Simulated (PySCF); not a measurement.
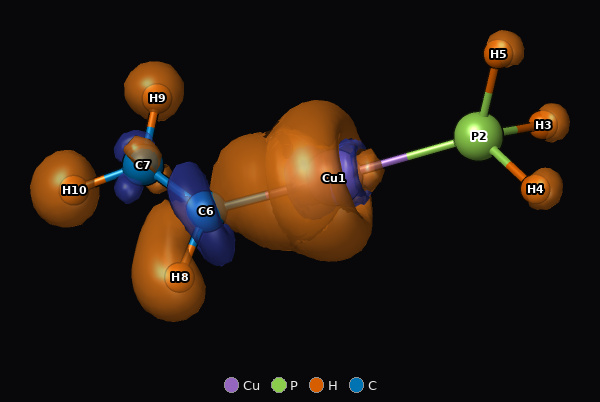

Figure 1: Cu(PH3)(vinyl) (C2H6CuP). Fukui function f⁻ = ρ(N) − ρ(N−1) at fixed geometry, surfaces at ±0.03 e/Å³ (orange positive, blue negative).

Method: TPSS/def2-SVPD; geometry: GFN2-xTB; program: PySCF. This is a single-reference result, which may miss multireference character in this system. No frequency check shows the geometry to be a minimum. GFN2-xTB bond lengths at metals and heavier atoms can be off by up to 0.1 Å and shapes distorted, which carries into these values.

Which atoms respond most to the removal of an electron?

f⁻ (Hirshfeld-condensed) is largest on Cu1 (0.34); the vertical ionisation energy is 7.83 eV (the stability of the cation's solution wasn't checked). Condensed values hint at sites of electrophilic attack but needn't mark the atom that reacts. Orbital relaxation makes it negative in places (0.21 e in all).

```tsv
atom	f⁻	charge
Cu1	+0.34	+0.18
P2	+0.07	+0.14
H3	+0.04	+0.01
H4	+0.04	+0.01
H5	+0.04	+0.01
C6	+0.13	−0.25
C7	+0.10	−0.12
H8	+0.09	−0.01
H9	+0.07	+0.01
H10	+0.09	+0.01
```

Run time: the PySCF run behind this (10 atoms in its input) took 9.5 min (wall time) on one thread of Intel Xeon at 2.5 GHz (Skylake/Cascade Lake). The host was shared with other jobs.
